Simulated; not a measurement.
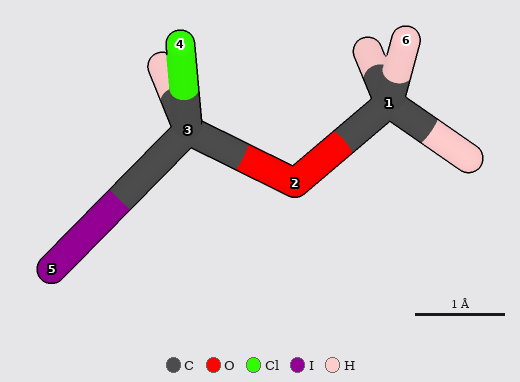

Fig. 1: The starting structure (stick view, seen at a tilt; atoms are numbered from 1 in the order of the input). Bond lengths as drawn: C–Cl 1.83 Å, C–H 1.10 to 1.11 Å, C–I 2.19 Å and C–O 1.36 to 1.43 Å.

Run report: C2H4ClIO, molecular dynamics (part 1 of 3)

C2H4ClIO, computed with RKS PBE/def2-SVP.

It belongs to a series of runs on one base structure; here: dynamics from the start. Figures and captions count atoms from 1; the log counts them from 0 in places.

### The input
```yaml
crystal:
  periodic: [false, false, false]
  atoms:
    - { symbol: C, position_ang: [0.707245, -1.083114, -0.145058] }
    - { symbol: O, position_ang: [0.702561, 0.330995, 0.06884] }
    - { symbol: C, position_ang: [-0.532222, 0.878075, 0.179029] }
    - { symbol: Cl, position_ang: [-1.441977, 0.929707, -1.407833] }
    - { symbol: I, position_ang: [-0.303694, 2.896994, 1.008566] }
    - { symbol: H, position_ang: [0.224858, -1.333469, -1.113806] }
    - { symbol: H, position_ang: [1.767211, -1.394478, -0.161596] }
    - { symbol: H, position_ang: [0.175009, -1.615034, 0.675916] }
    - { symbol: H, position_ang: [-1.210392, 0.344225, 0.878941] }
basis:
  gaussian: { orbitals: def2-SVP }
hamiltonian:
  xc: pbe
md:
  timestep: 0.5
  n_steps: 166
  ensemble: nvt_nose_hoover
  temperature: 200.0
  initial_velocities: maxwell_boltzmann
  seed: 709397
  nose_hoover: { tau: 20.0, chain_length: 3 }
scf:
  lower_state_search: "off"
```

Command:
```bash
dft run input.yaml --threads 2 --pin off --max-ram 3072MiB --backend cpu --events-out ev --progress --plain --runs-dir out
```

### The program's output
```
Engine: dft, aarch64-unknown-linux-gnu
Functional definition: PBE
  parameter kappa = 0.804
  parameter beta = 0.06672455060314922
  exchange = pbe_x(kappa = kappa, mu = beta*pi^2/3)
  correlation = pbe_c(beta = beta)
these checks for a lower state are left out or cut short: stability, starts, cluster_reference, orbital_swaps, neighbouring_geometries, increment
1202 factors; their error is unknown
mean field evaluation 1: about -24786.4799 eV, gradient 4.6e1 eV
mean field evaluation 2: about -24771.1134 eV, gradient 9.1e1 eV
mean field evaluation 4: about -24791.5556 eV, gradient 6.1e0 eV
mean field evaluation 8: about -24791.6330 eV, gradient 1.6e-1 eV
mean field evaluation 16: about -24791.5899 eV, gradient 5.8e-4 eV
mean field -24791.58991568 eV, -911.0741250581 hartree, gradient 1.3e-6 eV, S^2 0.000000; 0 other end points of the search recorded, 0 dependent functions left out
the calculation of the forces begins
reference -24791.58994822 eV, -911.0741262537 hartree; 33, 33 occupied and 73, 73 virtual orbitals, 1202 factors
md step     0: t =     0.00 fs  T =   200.0 K  F+E_penalty+E_count = -24791.58991568 eV  E_kin = 0.180964 eV  conserved = -24791.40895168 eV  (18 SCF iters)
these checks for a lower state are left out or cut short: stability, starts, cluster_reference, orbital_swaps, neighbouring_geometries, increment
1202 factors; their error is unknown
mean field -24791.58631623 eV, -911.0739927808 hartree, gradient 1.3e-6 eV, S^2 0.000000; 0 other end points of the search recorded, 0 dependent functions left out
the calculation of the forces begins
reference -24791.58634879 eV, -911.0739939771 hartree; 33, 33 occupied and 73, 73 virtual orbitals, 1202 factors
md step     1: t =     0.50 fs  T =   196.1 K  F+E_penalty+E_count = -24791.58631623 eV  E_kin = 0.177416 eV  conserved = -24791.40890041 eV  (21 SCF iters)
[... from here on the SCF iterations and repeated set-up lines of each step are left out, up to the last step ...]
md step     2: t =     1.00 fs  T =   185.2 K  F+E_penalty+E_count = -24791.57628563 eV  E_kin = 0.167549 eV  conserved = -24791.40874297 eV  (21 SCF iters)
md step     3: t =     1.50 fs  T =   170.0 K  F+E_penalty+E_count = -24791.56232093 eV  E_kin = 0.153822 eV  conserved = -24791.40852534 eV  (21 SCF iters)
md step     4: t =     2.00 fs  T =   154.3 K  F+E_penalty+E_count = -24791.54784067 eV  E_kin = 0.139595 eV  conserved = -24791.40831841 eV  (21 SCF iters)
md step     5: t =     2.50 fs  T =   141.5 K  F+E_penalty+E_count = -24791.53608089 eV  E_kin = 0.128042 eV  conserved = -24791.40819189 eV  (21 SCF iters)
md step     6: t =     3.00 fs  T =   133.8 K  F+E_penalty+E_count = -24791.52901642 eV  E_kin = 0.121103 eV  conserved = -24791.40818605 eV  (21 SCF iters)
md step     7: t =     3.50 fs  T =   131.4 K  F+E_penalty+E_count = -24791.52675486 eV  E_kin = 0.118902 eV  conserved = -24791.40829129 eV  (21 SCF iters)
md step     8: t =     4.00 fs  T =   132.5 K  F+E_penalty+E_count = -24791.52766983 eV  E_kin = 0.119867 eV  conserved = -24791.40845754 eV  (21 SCF iters)
md step     9: t =     4.50 fs  T =   134.2 K  F+E_penalty+E_count = -24791.52915925 eV  E_kin = 0.121465 eV  conserved = -24791.40861965 eV  (21 SCF iters)
md step    10: t =     5.00 fs  T =   133.9 K  F+E_penalty+E_count = -24791.52865216 eV  E_kin = 0.121178 eV  conserved = -24791.40872370 eV  (21 SCF iters)
md step    11: t =     5.50 fs  T =   129.7 K  F+E_penalty+E_count = -24791.52446319 eV  E_kin = 0.117342 eV  conserved = -24791.40874095 eV  (21 SCF iters)
md step    12: t =     6.00 fs  T =   121.2 K  F+E_penalty+E_count = -24791.51626780 eV  E_kin = 0.109624 eV  conserved = -24791.40866888 eV  (21 SCF iters)
md step    13: t =     6.50 fs  T =   109.5 K  F+E_penalty+E_count = -24791.50516080 eV  E_kin = 0.099085 eV  conserved = -24791.40852702 eV  (21 SCF iters)
md step    14: t =     7.00 fs  T =    97.1 K  F+E_penalty+E_count = -24791.49335432 eV  E_kin = 0.087892 eV  conserved = -24791.40835217 eV  (21 SCF iters)
md step    15: t =     7.50 fs  T =    87.0 K  F+E_penalty+E_count = -24791.48359200 eV  E_kin = 0.078737 eV  conserved = -24791.40819268 eV  (21 SCF iters)
md step    16: t =     8.00 fs  T =    81.9 K  F+E_penalty+E_count = -24791.47838108 eV  E_kin = 0.074089 eV  conserved = -24791.40809808 eV  (21 SCF iters)
md step    17: t =     8.50 fs  T =    83.4 K  F+E_penalty+E_count = -24791.47921313 eV  E_kin = 0.075434 eV  conserved = -24791.40810359 eV  (21 SCF iters)
md step    18: t =     9.00 fs  T =    91.4 K  F+E_penalty+E_count = -24791.48601247 eV  E_kin = 0.082733 eV  conserved = -24791.40821552 eV  (21 SCF iters)
md step    19: t =     9.50 fs  T =   104.2 K  F+E_penalty+E_count = -24791.49703290 eV  E_kin = 0.094316 eV  conserved = -24791.40840590 eV  (21 SCF iters)
md step    20: t =    10.00 fs  T =   118.6 K  F+E_penalty+E_count = -24791.50928440 eV  E_kin = 0.107281 eV  conserved = -24791.40862019 eV  (21 SCF iters)
md step    21: t =    10.50 fs  T =   130.7 K  F+E_penalty+E_count = -24791.51937524 eV  E_kin = 0.118303 eV  conserved = -24791.40879493 eV  (21 SCF iters)
md step    22: t =    11.00 fs  T =   137.7 K  F+E_penalty+E_count = -24791.52450671 eV  E_kin = 0.124612 eV  conserved = -24791.40887646 eV  (21 SCF iters)
md step    23: t =    11.50 fs  T =   138.0 K  F+E_penalty+E_count = -24791.52332057 eV  E_kin = 0.124822 eV  conserved = -24791.40883715 eV  (21 SCF iters)
md step    24: t =    12.00 fs  T =   131.9 K  F+E_penalty+E_count = -24791.51634142 eV  E_kin = 0.119386 eV  conserved = -24791.40868580 eV  (21 SCF iters)
md step    25: t =    12.50 fs  T =   122.1 K  F+E_penalty+E_count = -24791.50584682 eV  E_kin = 0.110484 eV  conserved = -24791.40846952 eV  (21 SCF iters)
md step    26: t =    13.00 fs  T =   112.0 K  F+E_penalty+E_count = -24791.49513948 eV  E_kin = 0.101318 eV  conserved = -24791.40826209 eV  (21 SCF iters)
md step    27: t =    13.50 fs  T =   105.0 K  F+E_penalty+E_count = -24791.48740877 eV  E_kin = 0.095019 eV  conserved = -24791.40813715 eV  (21 SCF iters)
md step    28: t =    14.00 fs  T =   103.4 K  F+E_penalty+E_count = -24791.48459259 eV  E_kin = 0.093529 eV  conserved = -24791.40813674 eV  (21 SCF iters)
md step    29: t =    14.50 fs  T =   107.2 K  F+E_penalty+E_count = -24791.48671798 eV  E_kin = 0.096953 eV  conserved = -24791.40825073 eV  (21 SCF iters)
md step    30: t =    15.00 fs  T =   114.5 K  F+E_penalty+E_count = -24791.49200859 eV  E_kin = 0.103629 eV  conserved = -24791.40842766 eV  (21 SCF iters)
md step    31: t =    15.50 fs  T =   122.5 K  F+E_penalty+E_count = -24791.49765046 eV  E_kin = 0.110846 eV  conserved = -24791.40859956 eV  (21 SCF iters)
md step    32: t =    16.00 fs  T =   128.0 K  F+E_penalty+E_count = -24791.50083421 eV  E_kin = 0.115840 eV  conserved = -24791.40871021 eV  (21 SCF iters)
md step    33: t =    16.50 fs  T =   129.0 K  F+E_penalty+E_count = -24791.49965264 eV  E_kin = 0.116681 eV  conserved = -24791.40872936 eV  (21 SCF iters)
md step    34: t =    17.00 fs  T =   124.7 K  F+E_penalty+E_count = -24791.49361819 eV  E_kin = 0.112806 eV  conserved = -24791.40865342 eV  (21 SCF iters)
md step    35: t =    17.50 fs  T =   116.2 K  F+E_penalty+E_count = -24791.48376375 eV  E_kin = 0.105151 eV  conserved = -24791.40850025 eV  (21 SCF iters)
md step    36: t =    18.00 fs  T =   106.0 K  F+E_penalty+E_count = -24791.47238681 eV  E_kin = 0.095922 eV  conserved = -24791.40830499 eV  (21 SCF iters)
md step    37: t =    18.50 fs  T =    97.3 K  F+E_penalty+E_count = -24791.46250111 eV  E_kin = 0.088076 eV  conserved = -24791.40811607 eV  (21 SCF iters)
md step    38: t =    19.00 fs  T =    93.5 K  F+E_penalty+E_count = -24791.45706727 eV  E_kin = 0.084571 eV  conserved = -24791.40798704 eV  (21 SCF iters)
md step    39: t =    19.50 fs  T =    96.7 K  F+E_penalty+E_count = -24791.45813955 eV  E_kin = 0.087523 eV  conserved = -24791.40796147 eV  (21 SCF iters)
md step    40: t =    20.00 fs  T =   107.8 K  F+E_penalty+E_count = -24791.46616455 eV  E_kin = 0.097508 eV  conserved = -24791.40805561 eV  (21 SCF iters)
md step    41: t =    20.50 fs  T =   125.2 K  F+E_penalty+E_count = -24791.47969948 eV  E_kin = 0.113247 eV  conserved = -24791.40824825 eV  (21 SCF iters)
md step    42: t =    21.00 fs  T =   145.7 K  F+E_penalty+E_count = -24791.49570925 eV  E_kin = 0.131854 eV  conserved = -24791.40848523 eV  (21 SCF iters)
md step    43: t =    21.50 fs  T =   165.3 K  F+E_penalty+E_count = -24791.51038643 eV  E_kin = 0.149603 eV  conserved = -24791.40869663 eV  (21 SCF iters)
md step    44: t =    22.00 fs  T =   180.1 K  F+E_penalty+E_count = -24791.52024219 eV  E_kin = 0.162989 eV  conserved = -24791.40881806 eV  (21 SCF iters)
md step    45: t =    22.50 fs  T =   187.6 K  F+E_penalty+E_count = -24791.52313933 eV  E_kin = 0.169762 eV  conserved = -24791.40880882 eV  (21 SCF iters)
md step    46: t =    23.00 fs  T =   187.5 K  F+E_penalty+E_count = -24791.51896907 eV  E_kin = 0.169644 eV  conserved = -24791.40866502 eV  (21 SCF iters)
md step    47: t =    23.50 fs  T =   181.8 K  F+E_penalty+E_count = -24791.50974744 eV  E_kin = 0.164461 eV  conserved = -24791.40842682 eV  (21 SCF iters)
md step    48: t =    24.00 fs  T =   174.2 K  F+E_penalty+E_count = -24791.49901329 eV  E_kin = 0.157598 eV  conserved = -24791.40817282 eV  (21 SCF iters)
md step    49: t =    24.50 fs  T =   168.9 K  F+E_penalty+E_count = -24791.49061591 eV  E_kin = 0.152816 eV  conserved = -24791.40799568 eV  (20 SCF iters)
md step    50: t =    25.00 fs  T =   168.9 K  F+E_penalty+E_count = -24791.48727900 eV  E_kin = 0.152850 eV  conserved = -24791.40796132 eV  (21 SCF iters)
md step    51: t =    25.50 fs  T =   175.0 K  F+E_penalty+E_count = -24791.48955434 eV  E_kin = 0.158349 eV  conserved = -24791.40807580 eV  (21 SCF iters)
md step    52: t =    26.00 fs  T =   185.3 K  F+E_penalty+E_count = -24791.49567141 eV  E_kin = 0.167683 eV  conserved = -24791.40828353 eV  (21 SCF iters)
md step    53: t =    26.50 fs  T =   196.4 K  F+E_penalty+E_count = -24791.50233282 eV  E_kin = 0.177663 eV  conserved = -24791.40849866 eV  (21 SCF iters)
md step    54: t =    27.00 fs  T =   204.2 K  F+E_penalty+E_count = -24791.50601432 eV  E_kin = 0.184790 eV  conserved = -24791.40864540 eV  (21 SCF iters)
md step    55: t =    27.50 fs  T =   206.1 K  F+E_penalty+E_count = -24791.50416728 eV  E_kin = 0.186453 eV  conserved = -24791.40868286 eV  (21 SCF iters)
md step    56: t =    28.00 fs  T =   200.8 K  F+E_penalty+E_count = -24791.49592725 eV  E_kin = 0.181673 eV  conserved = -24791.40860624 eV  (21 SCF iters)
md step    57: t =    28.50 fs  T =   189.3 K  F+E_penalty+E_count = -24791.48225885 eV  E_kin = 0.171292 eV  conserved = -24791.40843715 eV  (21 SCF iters)
md step    58: t =    29.00 fs  T =   174.3 K  F+E_penalty+E_count = -24791.46565530 eV  E_kin = 0.157711 eV  conserved = -24791.40821482 eV  (21 SCF iters)
md step    59: t =    29.50 fs  T =   159.5 K  F+E_penalty+E_count = -24791.44952448 eV  E_kin = 0.144289 eV  conserved = -24791.40799120 eV  (21 SCF iters)
md step    60: t =    30.00 fs  T =   148.7 K  F+E_penalty+E_count = -24791.43735042 eV  E_kin = 0.134507 eV  conserved = -24791.40782549 eV  (21 SCF iters)
md step    61: t =    30.50 fs  T =   144.8 K  F+E_penalty+E_count = -24791.43173968 eV  E_kin = 0.131015 eV  conserved = -24791.40777061 eV  (21 SCF iters)
md step    62: t =    31.00 fs  T =   149.0 K  F+E_penalty+E_count = -24791.43357519 eV  E_kin = 0.134780 eV  conserved = -24791.40785266 eV  (21 SCF iters)
md step    63: t =    31.50 fs  T =   159.9 K  F+E_penalty+E_count = -24791.44159276 eV  E_kin = 0.144651 eV  conserved = -24791.40805481 eV  (21 SCF iters)
md step    64: t =    32.00 fs  T =   174.1 K  F+E_penalty+E_count = -24791.45262681 eV  E_kin = 0.157572 eV  conserved = -24791.40831738 eV  (21 SCF iters)
md step    65: t =    32.50 fs  T =   187.3 K  F+E_penalty+E_count = -24791.46252556 eV  E_kin = 0.169466 eV  conserved = -24791.40855719 eV  (21 SCF iters)
md step    66: t =    33.00 fs  T =   195.1 K  F+E_penalty+E_count = -24791.46744919 eV  E_kin = 0.176508 eV  conserved = -24791.40869555 eV  (21 SCF iters)
md step    67: t =    33.50 fs  T =   194.9 K  F+E_penalty+E_count = -24791.46511511 eV  E_kin = 0.176375 eV  conserved = -24791.40868414 eV  (21 SCF iters)
md step    68: t =    34.00 fs  T =   186.8 K  F+E_penalty+E_count = -24791.45557467 eV  E_kin = 0.169035 eV  conserved = -24791.40852257 eV  (21 SCF iters)
md step    69: t =    34.50 fs  T =   173.3 K  F+E_penalty+E_count = -24791.44123219 eV  E_kin = 0.156786 eV  conserved = -24791.40826441 eV  (21 SCF iters)
md step    70: t =    35.00 fs  T =   158.5 K  F+E_penalty+E_count = -24791.42601512 eV  E_kin = 0.143455 eV  conserved = -24791.40800448 eV  (21 SCF iters)
md step    71: t =    35.50 fs  T =   146.9 K  F+E_penalty+E_count = -24791.41390677 eV  E_kin = 0.132961 eV  conserved = -24791.40784283 eV  (21 SCF iters)
md step    72: t =    36.00 fs  T =   141.2 K  F+E_penalty+E_count = -24791.40740019 eV  E_kin = 0.127800 eV  conserved = -24791.40783787 eV  (21 SCF iters)
md step    73: t =    36.50 fs  T =   141.6 K  F+E_penalty+E_count = -24791.40658109 eV  E_kin = 0.128133 eV  conserved = -24791.40797767 eV  (21 SCF iters)
md step    74: t =    37.00 fs  T =   145.8 K  F+E_penalty+E_count = -24791.40927151 eV  E_kin = 0.131900 eV  conserved = -24791.40819132 eV  (21 SCF iters)
md step    75: t =    37.50 fs  T =   150.1 K  F+E_penalty+E_count = -24791.41208284 eV  E_kin = 0.135818 eV  conserved = -24791.40838999 eV  (21 SCF iters)
md step    76: t =    38.00 fs  T =   151.1 K  F+E_penalty+E_count = -24791.41177627 eV  E_kin = 0.136696 eV  conserved = -24791.40850836 eV  (21 SCF iters)
md step    77: t =    38.50 fs  T =   146.4 K  F+E_penalty+E_count = -24791.40631424 eV  E_kin = 0.132487 eV  conserved = -24791.40852061 eV  (21 SCF iters)
md step    78: t =    39.00 fs  T =   135.7 K  F+E_penalty+E_count = -24791.39532459 eV  E_kin = 0.122769 eV  conserved = -24791.40843301 eV  (21 SCF iters)
md step    79: t =    39.50 fs  T =   120.2 K  F+E_penalty+E_count = -24791.38004873 eV  E_kin = 0.108723 eV  conserved = -24791.40827123 eV  (21 SCF iters)
md step    80: t =    40.00 fs  T =   102.5 K  F+E_penalty+E_count = -24791.36297285 eV  E_kin = 0.092788 eV  conserved = -24791.40806710 eV  (21 SCF iters)
md step    81: t =    40.50 fs  T =    86.4 K  F+E_penalty+E_count = -24791.34730362 eV  E_kin = 0.078134 eV  conserved = -24791.40786012 eV  (21 SCF iters)
md step    82: t =    41.00 fs  T =    75.2 K  F+E_penalty+E_count = -24791.33631332 eV  E_kin = 0.068017 eV  conserved = -24791.40769777 eV  (21 SCF iters)
md step    83: t =    41.50 fs  T =    71.9 K  F+E_penalty+E_count = -24791.33256836 eV  E_kin = 0.065012 eV  conserved = -24791.40762839 eV  (21 SCF iters)
md step    84: t =    42.00 fs  T =    77.7 K  F+E_penalty+E_count = -24791.33716584 eV  E_kin = 0.070261 eV  conserved = -24791.40768284 eV  (21 SCF iters)
md step    85: t =    42.50 fs  T =    91.7 K  F+E_penalty+E_count = -24791.34925517 eV  E_kin = 0.083003 eV  conserved = -24791.40785507 eV  (21 SCF iters)
md step    86: t =    43.00 fs  T =   111.2 K  F+E_penalty+E_count = -24791.36613021 eV  E_kin = 0.100645 eV  conserved = -24791.40809717 eV  (21 SCF iters)
md step    87: t =    43.50 fs  T =   132.0 K  F+E_penalty+E_count = -24791.38396336 eV  E_kin = 0.119463 eV  conserved = -24791.40833487 eV  (21 SCF iters)
md step    88: t =    44.00 fs  T =   150.0 K  F+E_penalty+E_count = -24791.39895335 eV  E_kin = 0.135711 eV  conserved = -24791.40849479 eV  (21 SCF iters)
md step    89: t =    44.50 fs  T =   162.2 K  F+E_penalty+E_count = -24791.40848112 eV  E_kin = 0.146763 eV  conserved = -24791.40852754 eV  (21 SCF iters)
md step    90: t =    45.00 fs  T =   167.9 K  F+E_penalty+E_count = -24791.41189743 eV  E_kin = 0.151907 eV  conserved = -24791.40842333 eV  (21 SCF iters)
md step    91: t =    45.50 fs  T =   168.6 K  F+E_penalty+E_count = -24791.41069083 eV  E_kin = 0.152535 eV  conserved = -24791.40821793 eV  (21 SCF iters)
md step    92: t =    46.00 fs  T =   167.6 K  F+E_penalty+E_count = -24791.40793742 eV  E_kin = 0.151617 eV  conserved = -24791.40798689 eV  (21 SCF iters)
md step    93: t =    46.50 fs  T =   168.6 K  F+E_penalty+E_count = -24791.40713202 eV  E_kin = 0.152560 eV  conserved = -24791.40782211 eV  (21 SCF iters)
md step    94: t =    47.00 fs  T =   174.4 K  F+E_penalty+E_count = -24791.41077629 eV  E_kin = 0.157830 eV  conserved = -24791.40779183 eV  (21 SCF iters)
```

Time and hardware: the PBE/def2-SVP dynamics run behind this (9 atoms in its input) took 6 min of wall time on 2 threads of Arm Neoverse N1, with a peak memory of 0.16 GiB. The host was shared, and the program was a development build.
